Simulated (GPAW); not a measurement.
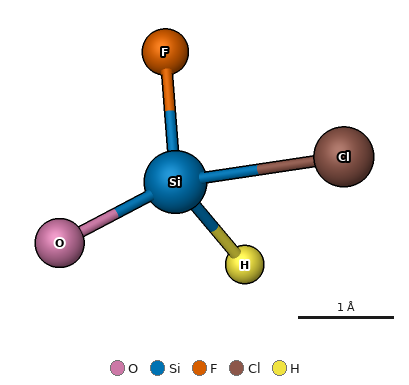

The structure (ball-and-stick view, seen at a tilt). Bond lengths as drawn: Cl–Si 2.08 Å, F–Si 1.60 Å, H–Si 1.49 Å and O–Si 1.52 Å.

## SiHClOF: property calculation (part 1 of 2)

The run: property calculation of SiHClOF, multiplicity 2. Method and program: PBE/dzp, UKS, scalar-relativistic datasets (GPAW 26.7.0).

The geometry comes from this level: GFN2-xTB.

## Input (sp.py)
```python
import numpy as np
from ase import Atoms
from ase.units import Bohr, Debye
from gpaw import GPAW

positions_bohr = np.array(
              [[ -2.767050,   1.644818,   0.549495],
               [ -0.257702,   0.306003,   0.202881],
               [  1.915162,   0.442706,   2.306184],
               [ -0.057599,  -3.449336,  -0.948435],
               [  1.167170,   1.055809,  -2.110125]])
atoms = Atoms(["O", "Si", "F", "Cl", "H"], positions=positions_bohr * Bohr)
atoms.center(vacuum=4.5)
atoms.set_initial_magnetic_moments([0.25, 0.25, 0.25, 0.25, 0.0])

calc = GPAW(mode="lcao",
            basis="dzp",
            h=0.18,
            xc="PBE",
            occupations={"name": "fermi-dirac", "width": 0.0, "fixmagmom": True},
            maxiter=150,
            symmetry="off",
            txt="-")
atoms.calc = calc

energy = atoms.get_potential_energy()
print(f"Energy                  {energy:.5f} eV")
forces = atoms.get_forces()
print("Forces (eV/Ang)")
for symbol, f in zip(atoms.symbols, forces):
    print(f'{symbol:2} {f[0]:9.4f} {f[1]:9.4f} {f[2]:9.4f}')
dipole = atoms.get_dipole_moment() / Debye
print(f"Dipole: {np.linalg.norm(dipole):.3f} D")
print("Moments:", atoms.get_magnetic_moments().round(3))
```

Run as:
```bash
python3 -u sp.py | tee sp.out
```

## What the program printed
```
__  _  _
 | _ |_)|_||  |
 |__||  | ||/\| - 26.7.0

units:  Angstrom and eV
cores:  1
OpenMP: False

Versions:
  Python: 3.12.14
  ASE:    3.29.0
  Numpy:  2.5.5
  Scipy:  1.18.1
  Libxc:  7.0.0

        _gpaw.cpython-312-aarch64-linux-gnu.so

Input parameters:
  mode=LCAO(),
  basis={'default': 'dzp'},
  h=0.18,
  maxiter=150,
  occupations=Occupations(name='fermi-dirac', width=0.0, fixmagmom=True),
  symmetry=Symmetry(point_group=False, time_reversal=False),
  xc=XC(name='PBE')
        .---------------------------.
       /|                           |
      / |                           |
     /  |                           |
    /   |                           |
   /    |                           |
  /     |                           |
 *      |                           |
 |      |                           |
 |      |       O     F             |
 |      |          Si               |
 |      |            H              |
 |      |         Cl                |
 |      |                           |
 |      .---------------------------.
 |     /                           /
 |    /                           /
 |   /                           /
 |  /                           /
 | /                           /
 |/                           /
 *---------------------------*

Atoms  # Å, Bohr magnetons
|   | symbol |        x |        y |        z |    initial magnetic moments |
|---|--------|----------|----------|----------|-----------------------------|
| 0 |      O | 4.500000 | 7.195710 | 5.907410 | ( 0.0000,  0.0000,  0.2500) |
| 1 |     Si | 5.827890 | 6.487240 | 5.723990 | ( 0.0000,  0.0000,  0.2500) |
| 2 |      F | 6.977720 | 6.559580 | 6.837010 | ( 0.0000,  0.0000,  0.2500) |
| 3 |     Cl | 5.933780 | 4.500000 | 5.114740 | ( 0.0000,  0.0000,  0.2500) |
| 4 |      H | 6.581900 | 6.884020 | 4.500000 | ( 0.0000,  0.0000,  0.0000) |

Unit cell  # Å
| periodic |         x |         y |         z |   lengths |    angles |
|----------|-----------|-----------|-----------|-----------|-----------|
|       no | 11.477720 |  0.000000 |  0.000000 | 11.477720 | 90.000000 |
|       no |  0.000000 | 11.695710 |  0.000000 | 11.695710 | 90.000000 |
|       no |  0.000000 |  0.000000 | 11.337010 | 11.337010 | 90.000000 |

Number of symmetries: 1
Symmetry operations  # r_c * U_cc + t_c -> r_c
|   | kind |            matrix            |
|---|------|------------------------------|
| 0 |  E   |  1, 0, 0,  0, 1, 0,  0, 0, 1 |

BZ-sampling:
  Number of BZ points: 1
  Number of IBZ points: 1

  Monkhorst-Pack size: [1, 1, 1]
  Monkhorst-Pack shift: [0, 0, 0]

K-points  # in reciprocal-cell coordinates
|   |                                coordinates |     weight |
|---|--------------------------------------------|------------|
| 0 | (  0.00000000,   0.00000000,   0.00000000) | 1.00000000 |

basis functions: 57
Spin-components: 2 (collinear spins)
Bands:           17
Projectors:      23
Spin-degeneracy: 1
Datatype:        <class 'float'>

  Storage: CPU
  Wave functions: 15_504 bytes (15_504 per core)

Parallelization:
  kpt:    1
  domain: 1
  band:   1

Density:
  Valence electrons: 25.0
  Components: 2
  Grid points: [64 64 64]
  Charge: 0.0  # |e|

Potential:
  Grid points: [64 64 64]

species:
  O:
    name:    Oxygen
    Z:       8.0
    valence: 6
    core:    2
    charge:  0.0  # [|e|]
    file:    O.PBE.gz
    compensation charges:
      type: gauss
      rc: 0.21  # [Å]
      lmax: 2
    cutoffs:
      filter: 1.17  # [Å]
      core: 0.83  # [Å]
    projectors
    | kind |    occ | energy [eV] | rcut [Å] |
    |------|--------|-------------|----------|
    |   2s |  2.000 |     -23.961 |    0.688 |
    |   2p |  4.000 |      -9.029 |    0.598 |
    |    s |        |       3.251 |    0.688 |
    |    p |        |      18.182 |    0.598 |
    |    d |        |       0.000 |    0.619 |

    LCAO basis set for O:
      Name: dzp
      File: O.dzp.basis.gz
      Number of radial functions: 5
      Number of spherical harmonics: 13
        l=0, rc=4.3438 Bohr: 2s-sz confined orbital
        l=1, rc=5.3906 Bohr: 2p-sz confined orbital
        l=0, rc=2.2969 Bohr: 2s-dz split-valence wave
        l=1, rc=2.8906 Bohr: 2p-dz split-valence wave
        l=2, rc=5.3906 Bohr: d-type Gaussian polarization
      Number of RI-basis functions 0

  Si:
    name:    Silicon
    Z:       14.0
    valence: 4
    core:    10
    charge:  0.0  # [|e|]
    file:    Si.PBE.gz
    compensation charges:
      type: gauss
      rc: 0.33  # [Å]
      lmax: 2
    cutoffs:
      filter: 1.86  # [Å]
      core: 2.06  # [Å]
    projectors
    | kind |    occ | energy [eV] | rcut [Å] |
    |------|--------|-------------|----------|
    |   3s |  2.000 |     -10.812 |    1.058 |
    |   3p |  2.000 |      -4.081 |    1.058 |
    |    s |        |      16.399 |    1.058 |
    |    p |        |      23.130 |    1.058 |
    |    d |        |       0.000 |    1.058 |

    LCAO basis set for Si:
      Name: dzp
      File: Si.dzp.basis.gz
      Number of radial functions: 5
      Number of spherical harmonics: 13
        l=0, rc=6.8594 Bohr: 3s-sz confined orbital
        l=1, rc=9.0625 Bohr: 3p-sz confined orbital
        l=0, rc=3.8906 Bohr: 3s-dz split-valence wave
        l=1, rc=5.2344 Bohr: 3p-dz split-valence wave
        l=2, rc=9.0625 Bohr: d-type Gaussian polarization
      Number of RI-basis functions 0

  F:
    name:    Fluorine
    Z:       9.0
    valence: 7
    core:    2
    charge:  0.0  # [|e|]
    file:    F.PBE.gz
    compensation charges:
      type: gauss
      rc: 0.20  # [Å]
      lmax: 2
    cutoffs:
      filter: 1.14  # [Å]
      core: 0.74  # [Å]
    projectors
    | kind |    occ | energy [eV] | rcut [Å] |
    |------|--------|-------------|----------|
    |   2s |  2.000 |     -29.898 |    0.635 |
    |   2p |  5.000 |     -11.110 |    0.635 |
    |    s |        |      -2.687 |    0.635 |
    |    p |        |      16.102 |    0.635 |
    |    d |        |       0.000 |    0.635 |

    LCAO basis set for F:
      Name: dzp
      File: F.dzp.basis.gz
      Number of radial functions: 5
      Number of spherical harmonics: 13
        l=0, rc=3.8594 Bohr: 2s-sz confined orbital
        l=1, rc=4.8750 Bohr: 2p-sz confined orbital
        l=0, rc=2.0156 Bohr: 2s-dz split-valence wave
        l=1, rc=2.6094 Bohr: 2p-dz split-valence wave
        l=2, rc=4.8750 Bohr: d-type Gaussian polarization
      Number of RI-basis functions 0

  Cl:
    name:    Chlorine
    Z:       17.0
    valence: 7
    core:    10
    charge:  0.0  # [|e|]
    file:    Cl.PBE.gz
    compensation charges:
      type: gauss
      rc: 0.25  # [Å]
      lmax: 2
    cutoffs:
      filter: 1.40  # [Å]
      core: 1.49  # [Å]
    projectors
    | kind |    occ | energy [eV] | rcut [Å] |
    |------|--------|-------------|----------|
    |   3s |  2.000 |     -20.689 |    0.794 |
    |   3p |  5.000 |      -8.594 |    0.794 |
    |    s |        |       6.523 |    0.794 |
    |    p |        |      18.617 |    0.794 |
    |    d |        |       0.000 |    0.794 |

    LCAO basis set for Cl:
      Name: dzp
      File: Cl.dzp.basis.gz
      Number of radial functions: 5
      Number of spherical harmonics: 13
        l=0, rc=5.1719 Bohr: 3s-sz confined orbital
        l=1, rc=6.2656 Bohr: 3p-sz confined orbital
        l=0, rc=2.8281 Bohr: 3s-dz split-valence wave
        l=1, rc=3.5156 Bohr: 3p-dz split-valence wave
        l=2, rc=6.2656 Bohr: d-type Gaussian polarization
      Number of RI-basis functions 0

  H:
    name:    Hydrogen
    Z:       1.0
    valence: 1
    core:    0
    charge:  0.0  # [|e|]
    file:    H.PBE.gz
    compensation charges:
      type: gauss
      rc: 0.15  # [Å]
      lmax: 2
    cutoffs:
      filter: 0.85  # [Å]
      core: 0.53  # [Å]
    projectors
    | kind |    occ | energy [eV] | rcut [Å] |
    |------|--------|-------------|----------|
    |   1s |  1.000 |      -6.494 |    0.476 |
    |    s |        |      20.717 |    0.476 |
    |    p |        |       0.000 |    0.476 |

    LCAO basis set for H:
      Name: dzp
      File: H.dzp.basis.gz
      Number of radial functions: 3
      Number of spherical harmonics: 5
        l=0, rc=6.4219 Bohr: 1s-sz confined orbital
        l=0, rc=3.6094 Bohr: 1s-dz split-valence wave
        l=1, rc=6.4219 Bohr: p-type Gaussian polarization
      Number of RI-basis functions 0

Reference energy: -25208.716895  # eV

eigensolver:
  <gpaw.new.lcao.eigensolver.LCAOEigensolver object at 0xeddafe79bf80>
density mixing:
  MSR1-Mixer
  Pratt-step length: 0.05
  Maximum mixing coefficient: 0.75
  Old densities: 10
  SVD Regularization: 0.005
  Good broyden scale: 1.0
  Trust region scale: 1.0
  Backstep threshold: 4.0
  History deletion threshold: 6.0
  Fourier metric: weight=20.0, sigma=0.015

occupation numbers:
  Fixed magnetic moment: 1.000
  # Zero width

FastPoissonSolver using
    Stencil: 6*3+1=19 point O(h^6) finite-difference Laplacian
    FFT axes: []
    FST axes: [np.int64(0), np.int64(1), np.int64(2)]

xc functional:
  name: PBE with 2 nearest neighbor stencil
interpolation: tri-quintic # 5. degree polynomial

        .---------------------------.
       /|                           |
      / |                           |
     /  |                           |
    /   |                           |
   /    |                           |
  /     |                           |
 *      |                           |
 |      |                           |
 |      |       O     F             |
 |      |          Si               |
 |      |            H              |
 |      |         Cl                |
 |      |                           |
 |      .---------------------------.
 |     /                           /
 |    /                           /
 |   /                           /
 |  /                           /
 | /                           /
 |/                           /
 *---------------------------*
```

Timing: the GPAW run behind this (5 atoms in its input) took 24 s on one thread of Arm Neoverse V1. The host was shared with other jobs.
